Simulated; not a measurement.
# Run report: C₁₉H₃, molecular dynamics (part 1 of 3)

C₁₉H₃ (slab, 22 atoms in the cell), computed with DFT PBE, scalar-relativistic, plane waves, PAW, spin-polarised.

It belongs to a series of runs on one base structure; here: dynamics from the start. Figures and captions count atoms from 1; the log counts them from 0 in places.

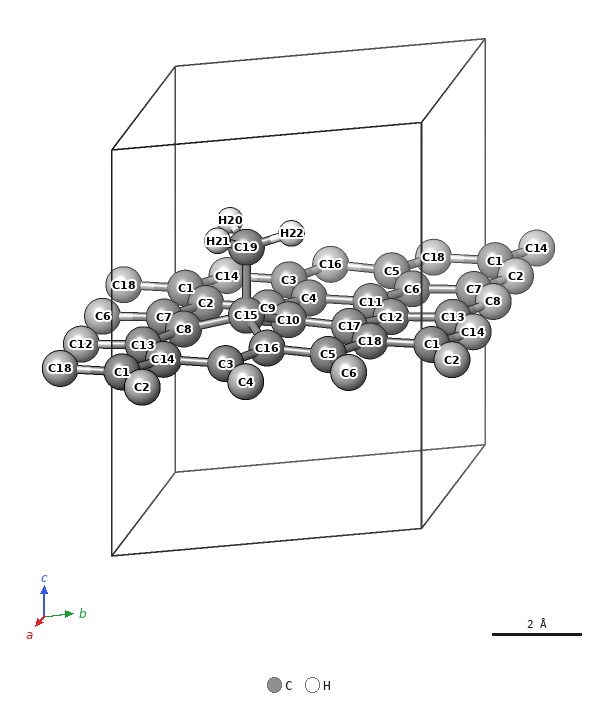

Fig. 1: The structure as given in the input (ball-and-stick view of the cell of the calculation, with the vacuum cut short, seen slightly off an axis; neighbours outside the cell are drawn fainter; atoms are numbered from 1 in the order of the input). Near neighbours in the crystal (not all of them lie inside the picture): C has 3 C at 1.41 to 1.50 Å; C has 4 C at 1.50 to 1.59 Å; C has 1 C at 1.59 Å and 3 H at 1.10 Å; H has 1 C at 1.10 Å.

### Input
```yaml
accuracy: low
crystal:
  lattice:
    - [7.398, 0.0, 0.0]
    - [-3.699, 6.406856, 0.0]
    - [0.0, 0.0, 11.0]
  atoms:
    - { symbol: C, position: [0.01705637, 0.03633553, 0.07071293] }
    - { symbol: C, position: [0.23913349, 0.14737392, 0.07126093], spin: -0.08 }
    - { symbol: C, position: [0.01746107, 0.37082939, 0.06891178] }
    - { symbol: C, position: [0.23956292, 0.48137093, 0.06351632] }
    - { symbol: C, position: [0.01745445, 0.70227756, 0.06893015] }
    - { symbol: C, position: [0.23958576, 0.81385276, 0.06353701] }
    - { symbol: C, position: [0.3511602, 0.03595465, 0.06897079] }
    - { symbol: C, position: [0.57065393, 0.14348888, 0.0762169], spin: -0.09 }
    - { symbol: C, position: [0.35111244, 0.37079609, 0.06894522] }
    - { symbol: C, position: [0.5705887, 0.48276078, 0.07621576], spin: -0.09 }
    - { symbol: C, position: [0.35039109, 0.70300027, 0.06254813] }
    - { symbol: C, position: [0.57203828, 0.81382691, 0.06355763] }
    - { symbol: C, position: [0.68259055, 0.03593475, 0.06896687] }
    - { symbol: C, position: [0.90604014, 0.14739888, 0.07124822], spin: -0.08 }
    - { symbol: C, position: [0.68372383, 0.36967854, 0.11248052] }
    - { symbol: C, position: [0.90994914, 0.48283615, 0.0761876], spin: -0.09 }
    - { symbol: C, position: [0.68257405, 0.70223903, 0.0689577] }
    - { symbol: C, position: [0.90598922, 0.81423529, 0.07123082], spin: -0.08 }
    - { symbol: C, position: [0.68368337, 0.36962219, 0.25722617] }
    - { symbol: H, position: [0.52226956, 0.28368225, 0.29074341] }
    - { symbol: H, position: [0.76952137, 0.29413014, 0.29072803] }
    - { symbol: H, position: [0.75923749, 0.53087179, 0.29072561] }
magnetization:
  spin_polarized: true
basis:
  ecutwfc: 420.0
kpoints:
  mp_grid: { grid: [2, 2, 1] }
hamiltonian:
  xc: pbe
scf:
  occupations: { method: fermi_dirac, width: 0.02 }
  lower_state_search: "off"
md:
  timestep: 0.5
  n_steps: 60
  ensemble: nvt_langevin
  temperature: 700.0
  initial_velocities: maxwell_boltzmann
  seed: 51225
  friction: 0.02
```

Run as:
```bash
dft run input.yaml --threads 1 --pin off --max-ram 3072MiB --backend cpu --events-out ev --progress --plain --runs-dir out
```

### What the program printed
```
Warning: md: disabling space-group detection — thermal motion breaks the input geometry's symmetry, so no spatial operation reduces the k-mesh or symmetrises the density; time reversal is kept, so that k and −k are solved as one point where they differ and the mesh holds both, and exact exchange and, on two spinor components, a DFT+U term hold to it where the run has them: on two components no moment then forms, and a state that bears one, which a typed moment (crystal.atoms[].spin; refused beside efield: under a hybrid functional) reaches, can lie lower, under hf by electronvolts; crystal.symmetry.detect: false (a key that needs symmetry detection or time reversal refuses this as the deck is read) with time_reversal: false beside it drops time reversal too
Engine: dft, x86_64-unknown-linux-gnu
Pseudopotentials: kind: paw
Pseudopotential: C, paw, valence charge 4, recommended cutoff 420 eV (normal), C.paw
Pseudopotential: H, paw, valence charge 1, recommended cutoff 420 eV (normal), H.paw
Functional definition: PBE
  parameter kappa = 0.804
  parameter beta = 0.06672455060314922
  exchange = pbe_x(kappa = kappa, mu = beta*pi^2/3)
  correlation = pbe_c(beta = beta)
Crystal: 22 atoms, lattice volume = 521.377 Å³
Basis set: ecut = 420 eV, 10225 PW (Γ), exchange–correlation on 100×100×150 points (8 copies of the dense FFT grid, shifted against one another)
Bands: 62, of which v1, the nominal top of the filled ones, is band 40 counted from 1 (39 counted from 0)
Symmetry: 1 space group operations
k-points: 4
Non-local potential: C, projectors of the file, l = 0: 2, l = 1: 2, l = 2: 1
Non-local potential: H, projectors of the file, l = 0: 2, l = 1: 1
PAW form: soft (Blöchl's): semilocal exchange-correlation on the pseudo side does not see the compensation charge
PAW one-centre angular grid: C, 110 points (default); XC on 64 Gauss nodes
PAW one-centre angular grid: H, 110 points (default); XC on 64 Gauss nodes
Initial density: superposition of atomic densities (neutral atoms: chi_scale 0, normalization atom)
Starting moments: Σ|m| = 0.51 μB on 6 of 22 sites
Initial wavefunctions: pseudopotential atomic-orbital guess
Functional: x = pbe(κ = 0.804, μ = 0.2195149727645171), c = pbe(β = 0.06672455060314922)
SCF iter   1: F=—  HF=-4826.058091 eV  |F-HF|=—  |Δ(HF+E_count)|=         —  Δρ=3.92e-2 (↑3.92e-2 ↓3.87e-2)  dr2=3.04e1  dr2_m=1.08e-2  M=-0.512 μB ∫|m|=0.544 μB  β_m=1.00  ethr=3.10e-3  ⟨swp⟩=9.0  Hψ=2841  notcnv=0  defer=56
preconditioner: auto → LDOS  [metal: Δε(μ)=0.015 eV  Ē_g=16.210 eV  σ=0.020 eV  W_gap=0.18  n_scr=72 (ndim 8)  ℏωp=14.5 eV  f_vac=0.563  D(μ)=19.57/eV (n_scr^D=158)]
spin=Collinear: LDOS preconditioning applied to the charge; magnetization (m = ρ↑ − ρ↓) channel mixes plain (no charge-response kernel on spin).
SCF iter   2: F=—  HF=-4819.885639 eV  |F-HF|=—  |Δ(HF+E_count)|=    6.17e0  Δρ=2.64e-2 (↑2.55e-2 ↓2.64e-2)  dr2=1.48e1  dr2_m=3.00e-2  M=-1.038 μB ∫|m|=1.088 μB  β_m=1.00  ethr=3.10e-3  ⟨swp⟩=2.0  Hψ=916  notcnv=0  defer=136
SCF iter   3: F=—  HF=-4814.223591 eV  |F-HF|=—  |Δ(HF+E_count)|=    5.66e0  Δρ=9.12e-3 (↑7.41e-3 ↓9.12e-3)  dr2=1.19e0  dr2_m=1.45e-2  M=-1.306 μB ∫|m|=1.467 μB  β_m=1.00  ethr=3.10e-3  ⟨swp⟩=3.2  Hψ=770  notcnv=0  defer=136
SCF iter   4: F=—  HF=-4814.200419 eV  |F-HF|=—  |Δ(HF+E_count)|=   2.32e-2  Δρ=4.82e-3 (↑4.56e-3 ↓4.82e-3)  dr2=2.61e-1  dr2_m=3.82e-3  M=-1.256 μB ∫|m|=1.637 μB  β_m=1.00  ethr=1.51e-3  ⟨swp⟩=2.9  Hψ=774  notcnv=0  defer=132
SCF iter   5: F=—  HF=-4814.292238 eV  |F-HF|=—  |Δ(HF+E_count)|=   9.18e-2  Δρ=2.16e-3 (↑2.16e-3 ↓1.54e-3)  dr2=3.55e-2  dr2_m=4.95e-3  M=-1.106 μB ∫|m|=1.819 μB  β_m=0.30  ethr=3.30e-4  ⟨swp⟩=2.2  Hψ=619  notcnv=0  defer=132
Mixer restart at iter 5: flushing history
spin-set hold released at iteration 5 (site moments contracting): the magnetisation degrees of freedom join the quasi-Newton model from the next iteration; the mixer history was flushed
SCF iter   6: F=—  HF=-4814.303216 eV  |F-HF|=—  |Δ(HF+E_count)|=   1.10e-2  Δρ=1.85e-3 (↑1.85e-3 ↓1.18e-3)  dr2=1.86e-2  dr2_m=5.29e-3  M=-1.057 μB ∫|m|=1.881 μB  β_m=0.65  ethr=4.49e-5  ⟨swp⟩=2.2  Hψ=470  notcnv=0  defer=132
SCF iter   7: F=—  HF=-4814.326660 eV  |F-HF|=—  |Δ(HF+E_count)|=   2.34e-2  Δρ=5.88e-4 (↑5.88e-4 ↓4.78e-4)  dr2=2.77e-3  dr2_m=8.01e-4  M=-1.002 μB ∫|m|=2.066 μB  β_m=0.64  ethr=2.36e-5  ⟨swp⟩=2.5  Hψ=744  notcnv=0  defer=132
SCF iter   8: F=—  HF=-4814.327726 eV  |F-HF|=—  |Δ(HF+E_count)|=   1.07e-3  Δρ=2.42e-4 (↑2.27e-4 ↓2.42e-4)  dr2=4.14e-4  dr2_m=1.82e-4  M=-1.001 μB ∫|m|=2.119 μB  β_m=0.64  ethr=3.50e-6  ⟨swp⟩=2.0  Hψ=719  notcnv=0  defer=132
SCF iter   9: F=—  HF=-4814.327952 eV  |F-HF|=—  |Δ(HF+E_count)|=   2.26e-4  Δρ=1.54e-4 (↑1.54e-4 ↓1.05e-4)  dr2=1.31e-4  dr2_m=6.90e-5  M=-1.001 μB ∫|m|=2.135 μB  β_m=0.65  ethr=5.24e-7  ⟨swp⟩=2.0  Hψ=685  notcnv=0  defer=132
SCF iter  10: F=—  HF=-4814.328035 eV  |F-HF|=—  |Δ(HF+E_count)|=   8.27e-5  Δρ=8.38e-5 (↑6.77e-5 ↓8.38e-5)  dr2=3.28e-5  dr2_m=2.44e-5  M=-1.001 μB ∫|m|=2.148 μB  β_m=0.64  ethr=1.66e-7  ⟨swp⟩=2.0  Hψ=673  notcnv=0  defer=132
SCF iter  11: F=—  HF=-4814.327838 eV  |F-HF|=—  |Δ(HF+E_count)|=   1.97e-4  Δρ=2.58e-5 (↑2.51e-5 ↓2.58e-5)  dr2=1.56e-6  dr2_m=2.86e-6  M=-1.001 μB ∫|m|=2.160 μB  β_m=0.71  ethr=4.15e-8  ⟨swp⟩=2.0  Hψ=833  notcnv=0  defer=132
SCF iter  12: F=—  HF=-4814.327843 eV  |F-HF|=—  |Δ(HF+E_count)|=   5.45e-6  Δρ=8.77e-6 (↑8.12e-6 ↓8.77e-6)  dr2=1.68e-6  dr2_m=1.80e-7  M=-1.000 μB ∫|m|=2.165 μB  β_m=0.63  ethr=1.97e-9  ⟨swp⟩=3.5  Hψ=907  notcnv=0  defer=132
SCF iter  13: F=—  HF=-4814.327844 eV  |F-HF|=—  |Δ(HF+E_count)|=   3.17e-7  Δρ=2.93e-6 (↑2.93e-6 ↓2.54e-6)  dr2=1.41e-7  dr2_m=2.04e-8  M=-1.000 μB ∫|m|=2.166 μB  β_m=0.59  ethr=1.97e-9  ⟨swp⟩=2.0  Hψ=635  notcnv=0  defer=132
iter 14 did not close the SCF: its close was put off for a magnetic moment that had not settled (scf_convergence_deferred on its scf_iter line)
SCF iter  14: F=-4814.327844 eV  HF=-4814.327844 eV  |F-HF|=4.63e-9  |Δ(HF+E_count)|=   4.16e-8  Δρ=1.33e-6 (↑1.33e-6 ↓1.20e-6)  dr2=1.59e-8  dr2_m=5.92e-9  M=-1.000 μB ∫|m|=2.166 μB  β_m=0.57  ethr=1.27e-10  ⟨swp⟩=4.0  Hψ=1391  notcnv=0
iter 15 did not close the SCF: its close was put off for a magnetic moment that had not settled (scf_convergence_deferred on its scf_iter line)
SCF iter  15: F=-4814.327844 eV  HF=-4814.327844 eV  |F-HF|=1.70e-9  |Δ(HF+E_count)|=   4.59e-9  Δρ=6.90e-7 (↑6.35e-7 ↓6.90e-7)  dr2=1.03e-9  dr2_m=1.92e-9  M=-1.000 μB ∫|m|=2.166 μB  β_m=0.67  ethr=2.01e-11  ⟨swp⟩=1.8  Hψ=1179  notcnv=0
SCF iter  16: F=-4814.327844 eV  HF=-4814.327844 eV  |F-HF|=1.25e-9  |Δ(HF+E_count)|=   2.93e-9  Δρ=3.38e-7 (↑3.38e-7 ↓3.03e-7)  dr2=2.03e-9  dr2_m=2.94e-10  M=-1.000 μB ∫|m|=2.166 μB  ethr=1.30e-12  ⟨swp⟩=1.0  Hψ=1429  notcnv=0
SCF 1 converged in 16 iterations: F = -4814.327844 eV  dr2 = 2.03e-9
  greatest PAW one-centre occupation: 0.676 electrons in one spin orbital (limit 2), on the C atom at site 9 (counted from 0), in its partial waves of l = 0
md step     0: t =     0.00 fs  T =   668.2 K  F+E_penalty+E_count = -4814.32784384 eV  E_kin = 1.900122 eV  (16 SCF iters)
Initial density: handed on by an earlier stage of this run
Starting moments: Σ|m| = 0.51 μB on 6 of 22 sites; this step starts from the density that it was given
Initial wavefunctions: those handed on with the density
iter 1 solved again at ethr=8.94e-6 eV; its pass at ethr=3.10e-3 eV (dr2=7.06e-3 eV) is discarded
SCF iter   1: F=—  HF=-4814.310397 eV  |F-HF|=—  |Δ(HF+E_count)|=         —  Δρ=7.93e-4 (↑7.93e-4 ↓7.87e-4)  dr2=7.12e-3  dr2_m=6.91e-5  M=-1.000 μB ∫|m|=2.166 μB  β_m=0.30  ethr=8.94e-6  ⟨swp⟩=7.0  Hψ=2341  notcnv=0  defer=2
preconditioner: auto → Resta (q_TF=auto, 1.992 Å⁻¹)  ε∞=2.0  [insulator: Δε(μ)=0.277 eV  Ē_g=14.354 eV  σ=0.020 eV  W_gap=1.00  n_scr=72 (ndim 8)  ℏωp=14.5 eV  f_vac=0.613  D(μ)=0.02/eV (n_scr^D=0)  ε∞_Penn≈2.0  vacuum switching on, ρ_ref=1.5e-2 e/Å³]
spin=Collinear: Resta preconditioning applied to the charge; magnetization (m = ρ↑ − ρ↓) channel mixes plain (no charge-response kernel on spin).
SCF iter   2: F=—  HF=-4814.309259 eV  |F-HF|=—  |Δ(HF+E_count)|=   1.14e-3  Δρ=5.32e-4 (↑5.32e-4 ↓5.25e-4)  dr2=2.63e-3  dr2_m=3.54e-5  M=-1.000 μB ∫|m|=2.166 μB  β_m=0.52  ethr=8.94e-6  ⟨swp⟩=1.9  Hψ=504  notcnv=0
SCF iter   3: F=—  HF=-4814.308941 eV  |F-HF|=—  |Δ(HF+E_count)|=   3.18e-4  Δρ=1.09e-4 (↑1.09e-4 ↓1.06e-4)  dr2=1.05e-4  dr2_m=3.80e-6  M=-1.000 μB ∫|m|=2.166 μB  β_m=0.55  ethr=3.32e-6  ⟨swp⟩=2.0  Hψ=906  notcnv=0
SCF iter   4: F=—  HF=-4814.308953 eV  |F-HF|=—  |Δ(HF+E_count)|=   1.23e-5  Δρ=3.50e-5 (↑3.50e-5 ↓3.18e-5)  dr2=1.15e-5  dr2_m=7.64e-7  M=-1.000 μB ∫|m|=2.166 μB  β_m=0.61  ethr=1.33e-7  ⟨swp⟩=2.2  Hψ=812  notcnv=0
[...]
  greatest PAW one-centre occupation: 0.677 electrons in one spin orbital (limit 2), on the C atom at site 7 (counted from 0), in its partial waves of l = 0
md step     1: t =     0.50 fs  T =   671.8 K  F+E_penalty+E_count = -4814.30874750 eV  E_kin = 1.910443 eV  (9 SCF iters)
[... from here on the SCF iterations and repeated set-up lines of each step are left out, up to the last step ...]
md step     2: t =     1.00 fs  T =   633.7 K  F+E_penalty+E_count = -4814.25366544 eV  E_kin = 1.801986 eV  (9 SCF iters)
md step     3: t =     1.50 fs  T =   594.5 K  F+E_penalty+E_count = -4814.16678782 eV  E_kin = 1.690498 eV  (9 SCF iters)
md step     4: t =     2.00 fs  T =   537.4 K  F+E_penalty+E_count = -4814.05723612 eV  E_kin = 1.528131 eV  (8 SCF iters)
md step     5: t =     2.50 fs  T =   479.3 K  F+E_penalty+E_count = -4813.93704237 eV  E_kin = 1.362965 eV  (8 SCF iters)
md step     6: t =     3.00 fs  T =   441.6 K  F+E_penalty+E_count = -4813.81120303 eV  E_kin = 1.255827 eV  (8 SCF iters)
md step     7: t =     3.50 fs  T =   406.2 K  F+E_penalty+E_count = -4813.68966939 eV  E_kin = 1.155219 eV  (8 SCF iters)
md step     8: t =     4.00 fs  T =   372.7 K  F+E_penalty+E_count = -4813.57875566 eV  E_kin = 1.059871 eV  (9 SCF iters)
md step     9: t =     4.50 fs  T =   310.6 K  F+E_penalty+E_count = -4813.48656489 eV  E_kin = 0.883391 eV  (9 SCF iters)
md step    10: t =     5.00 fs  T =   292.7 K  F+E_penalty+E_count = -4813.40888641 eV  E_kin = 0.832478 eV  (8 SCF iters)
md step    11: t =     5.50 fs  T =   276.6 K  F+E_penalty+E_count = -4813.33444620 eV  E_kin = 0.786627 eV  (8 SCF iters)
md step    12: t =     6.00 fs  T =   273.3 K  F+E_penalty+E_count = -4813.26890267 eV  E_kin = 0.777266 eV  (8 SCF iters)
md step    13: t =     6.50 fs  T =   271.6 K  F+E_penalty+E_count = -4813.21294442 eV  E_kin = 0.772226 eV  (9 SCF iters)
md step    14: t =     7.00 fs  T =   247.6 K  F+E_penalty+E_count = -4813.16428651 eV  E_kin = 0.704080 eV  (9 SCF iters)
md step    15: t =     7.50 fs  T =   240.0 K  F+E_penalty+E_count = -4813.13287234 eV  E_kin = 0.682497 eV  (9 SCF iters)
md step    16: t =     8.00 fs  T =   261.3 K  F+E_penalty+E_count = -4813.11980115 eV  E_kin = 0.742924 eV  (9 SCF iters)
md step    17: t =     8.50 fs  T =   271.9 K  F+E_penalty+E_count = -4813.11998857 eV  E_kin = 0.773097 eV  (9 SCF iters)
md step    18: t =     9.00 fs  T =   287.8 K  F+E_penalty+E_count = -4813.12950953 eV  E_kin = 0.818447 eV  (9 SCF iters)
md step    19: t =     9.50 fs  T =   270.2 K  F+E_penalty+E_count = -4813.14431785 eV  E_kin = 0.768343 eV  (9 SCF iters)
md step    20: t =    10.00 fs  T =   288.7 K  F+E_penalty+E_count = -4813.16858876 eV  E_kin = 0.820901 eV  (9 SCF iters)
md step    21: t =    10.50 fs  T =   306.7 K  F+E_penalty+E_count = -4813.20077211 eV  E_kin = 0.872236 eV  (8 SCF iters)
md step    22: t =    11.00 fs  T =   310.2 K  F+E_penalty+E_count = -4813.23045097 eV  E_kin = 0.882002 eV  (8 SCF iters)
md step    23: t =    11.50 fs  T =   305.9 K  F+E_penalty+E_count = -4813.24961793 eV  E_kin = 0.869938 eV  (8 SCF iters)
md step    24: t =    12.00 fs  T =   311.7 K  F+E_penalty+E_count = -4813.25514601 eV  E_kin = 0.886369 eV  (8 SCF iters)
md step    25: t =    12.50 fs  T =   309.2 K  F+E_penalty+E_count = -4813.25134852 eV  E_kin = 0.879403 eV  (8 SCF iters)
md step    26: t =    13.00 fs  T =   296.6 K  F+E_penalty+E_count = -4813.24576196 eV  E_kin = 0.843565 eV  (8 SCF iters)
md step    27: t =    13.50 fs  T =   315.8 K  F+E_penalty+E_count = -4813.24391379 eV  E_kin = 0.898056 eV  (8 SCF iters)
md step    28: t =    14.00 fs  T =   329.8 K  F+E_penalty+E_count = -4813.24775886 eV  E_kin = 0.937988 eV  (8 SCF iters)
md step    29: t =    14.50 fs  T =   352.1 K  F+E_penalty+E_count = -4813.25892572 eV  E_kin = 1.001174 eV  (9 SCF iters)
md step    30: t =    15.00 fs  T =   357.7 K  F+E_penalty+E_count = -4813.27582302 eV  E_kin = 1.017114 eV  (9 SCF iters)
md step    31: t =    15.50 fs  T =   380.3 K  F+E_penalty+E_count = -4813.29407229 eV  E_kin = 1.081439 eV  (9 SCF iters)
md step    32: t =    16.00 fs  T =   381.6 K  F+E_penalty+E_count = -4813.30950041 eV  E_kin = 1.085149 eV  (9 SCF iters)
md step    33: t =    16.50 fs  T =   420.0 K  F+E_penalty+E_count = -4813.31988385 eV  E_kin = 1.194227 eV  (9 SCF iters)
md step    34: t =    17.00 fs  T =   417.6 K  F+E_penalty+E_count = -4813.32092558 eV  E_kin = 1.187462 eV  (9 SCF iters)
md step    35: t =    17.50 fs  T =   412.6 K  F+E_penalty+E_count = -4813.31364026 eV  E_kin = 1.173188 eV  (9 SCF iters)
md step    36: t =    18.00 fs  T =   422.1 K  F+E_penalty+E_count = -4813.30175241 eV  E_kin = 1.200318 eV  (9 SCF iters)
md step    37: t =    18.50 fs  T =   428.1 K  F+E_penalty+E_count = -4813.28517834 eV  E_kin = 1.217345 eV  (9 SCF iters)
md step    38: t =    19.00 fs  T =   433.1 K  F+E_penalty+E_count = -4813.26625266 eV  E_kin = 1.231690 eV  (9 SCF iters)
md step    39: t =    19.50 fs  T =   434.3 K  F+E_penalty+E_count = -4813.24991616 eV  E_kin = 1.235088 eV  (9 SCF iters)
md step    40: t =    20.00 fs  T =   423.3 K  F+E_penalty+E_count = -4813.24409011 eV  E_kin = 1.203821 eV  (9 SCF iters)
md step    41: t =    20.50 fs  T =   424.6 K  F+E_penalty+E_count = -4813.24497170 eV  E_kin = 1.207548 eV  (9 SCF iters)
md step    42: t =    21.00 fs  T =   421.3 K  F+E_penalty+E_count = -4813.24493026 eV  E_kin = 1.198176 eV  (9 SCF iters)
md step    43: t =    21.50 fs  T =   436.5 K  F+E_penalty+E_count = -4813.23993846 eV  E_kin = 1.241339 eV  (9 SCF iters)
md step    44: t =    22.00 fs  T =   429.3 K  F+E_penalty+E_count = -4813.22621301 eV  E_kin = 1.220898 eV  (9 SCF iters)
md step    45: t =    22.50 fs  T =   438.2 K  F+E_penalty+E_count = -4813.20113980 eV  E_kin = 1.246038 eV  (9 SCF iters)
md step    46: t =    23.00 fs  T =   452.7 K  F+E_penalty+E_count = -4813.16758969 eV  E_kin = 1.287460 eV  (9 SCF iters)
md step    47: t =    23.50 fs  T =   426.8 K  F+E_penalty+E_count = -4813.13992603 eV  E_kin = 1.213572 eV  (9 SCF iters)
md step    48: t =    24.00 fs  T =   429.5 K  F+E_penalty+E_count = -4813.12337412 eV  E_kin = 1.221432 eV  (9 SCF iters)
md step    49: t =    24.50 fs  T =   450.4 K  F+E_penalty+E_count = -4813.11323881 eV  E_kin = 1.280732 eV  (9 SCF iters)
md step    50: t =    25.00 fs  T =   449.8 K  F+E_penalty+E_count = -4813.10106492 eV  E_kin = 1.279216 eV  (9 SCF iters)
md step    51: t =    25.50 fs  T =   448.5 K  F+E_penalty+E_count = -4813.08003095 eV  E_kin = 1.275345 eV  (9 SCF iters)
md step    52: t =    26.00 fs  T =   455.8 K  F+E_penalty+E_count = -4813.05396773 eV  E_kin = 1.296267 eV  (9 SCF iters)
md step    53: t =    26.50 fs  T =   441.1 K  F+E_penalty+E_count = -4813.02635032 eV  E_kin = 1.254367 eV  (9 SCF iters)
md step    54: t =    27.00 fs  T =   457.8 K  F+E_penalty+E_count = -4812.99750463 eV  E_kin = 1.301955 eV  (9 SCF iters)
md step    55: t =    27.50 fs  T =   461.6 K  F+E_penalty+E_count = -4812.96377858 eV  E_kin = 1.312621 eV  (8 SCF iters)
md step    56: t =    28.00 fs  T =   477.1 K  F+E_penalty+E_count = -4812.92359449 eV  E_kin = 1.356685 eV  (9 SCF iters)
md step    57: t =    28.50 fs  T =   467.5 K  F+E_penalty+E_count = -4812.88203808 eV  E_kin = 1.329335 eV  (9 SCF iters)
md step    58: t =    29.00 fs  T =   471.8 K  F+E_penalty+E_count = -4812.84232415 eV  E_kin = 1.341800 eV  (9 SCF iters)
md step    59: t =    29.50 fs  T =   463.1 K  F+E_penalty+E_count = -4812.80126189 eV  E_kin = 1.316886 eV  (9 SCF iters)
preconditioner: auto → Resta (q_TF=auto, 1.992 Å⁻¹)  ε∞=2.0  [insulator: Δε(μ)=0.303 eV  Ē_g=14.305 eV  σ=0.020 eV  W_gap=1.00  n_scr=72 (ndim 8)  ℏωp=14.5 eV  f_vac=0.611  D(μ)=0.01/eV (n_scr^D=0)  ε∞_Penn≈2.0  vacuum switching on, ρ_ref=1.5e-2 e/Å³]
spin=Collinear: Resta preconditioning applied to the charge; magnetization (m = ρ↑ − ρ↓) channel mixes plain (no charge-response kernel on spin).
[...]
SCF iter   7: F=-4812.764881 eV  HF=-4812.764881 eV  |F-HF|=1.29e-8  |Δ(HF+E_count)|=   1.05e-7  Δρ=2.04e-6 (↑2.04e-6 ↓1.55e-6)  dr2=3.21e-8  dr2_m=1.17e-8  M=-1.000 μB ∫|m|=2.135 μB  β_m=0.70  ethr=1.20e-10  ⟨swp⟩=2.0  Hψ=1619  notcnv=0
iter 8 did not close the SCF: its close was put off for a magnetic moment that had not settled (scf_convergence_deferred on its scf_iter line)
SCF iter   8: F=-4812.764881 eV  HF=-4812.764881 eV  |F-HF|=6.23e-10  |Δ(HF+E_count)|=   1.23e-8  Δρ=8.15e-7 (↑7.32e-7 ↓8.15e-7)  dr2=2.40e-9  dr2_m=2.50e-9  M=-1.000 μB ∫|m|=2.135 μB  β_m=0.77  ethr=4.07e-11  ⟨swp⟩=2.0  Hψ=1560  notcnv=0
SCF iter   9: F=-4812.764881 eV  HF=-4812.764881 eV  |F-HF|=4.57e-10  |Δ(HF+E_count)|=   3.57e-9  Δρ=3.43e-7 (↑3.09e-7 ↓3.43e-7)  dr2=9.84e-10  dr2_m=3.47e-10  M=-1.000 μB ∫|m|=2.135 μB  ethr=3.04e-12  ⟨swp⟩=1.0  Hψ=1341  notcnv=0
SCF 61 converged in 9 iterations: F = -4812.764881 eV  dr2 = 9.84e-10
  greatest PAW one-centre occupation: 0.688 electrons in one spin orbital (limit 2), on the C atom at site 4 (counted from 0), in its partial waves of l = 0
md step    60: t =    30.00 fs  T =   462.5 K  F+E_penalty+E_count = -4812.76488096 eV  E_kin = 1.315172 eV  (9 SCF iters)
```

The PBE dynamics run behind this (22 atoms in its input) took 15 min of wall time on one thread of Intel Xeon Platinum 8488C (Sapphire Rapids), with a peak memory of 0.89 GiB. The host was shared, and the program was a development build.
